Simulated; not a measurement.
# In₂Se₃ quintuple layer, 1 layers from above and from the side

In₂Se₃ quintuple layer, 1 layers; a = 4.000 Å in the plane. The picture shows the structure after relaxing the atoms with PBE with D3(BJ) dispersion.

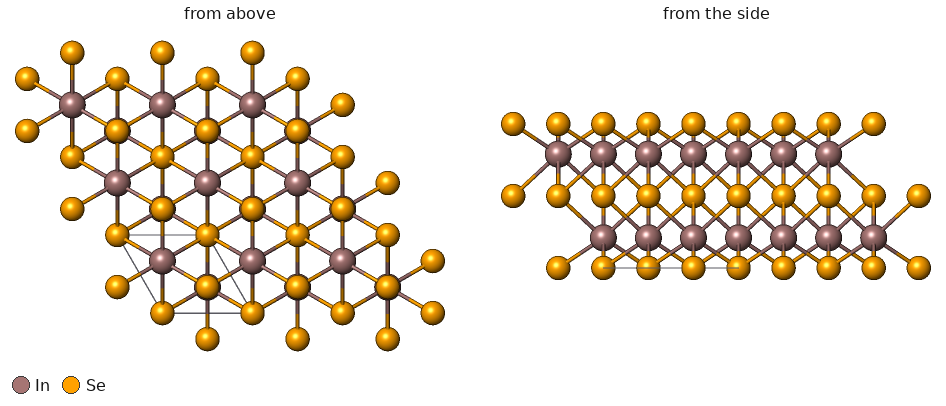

From bottom to top the planes hold Se, In, Se, In, Se, and the layer measures 6.39 Å from the lowest to the highest nuclei. Around each In lie six Se, at the corners of a distorted octahedron, 2.67–2.96 Å away. Seen from above, the upper and lower neighbours of In show at different places, turned by about 60°, which tells the octahedron from a prism.

Measured cost: 2.5 min on 4 threads of Arm Neoverse N1, overloaded host (relaxation of atoms, PBE-D3(BJ), In2Se3, 5 atoms, k-mesh 12×12×1, cutoff 420 eV).
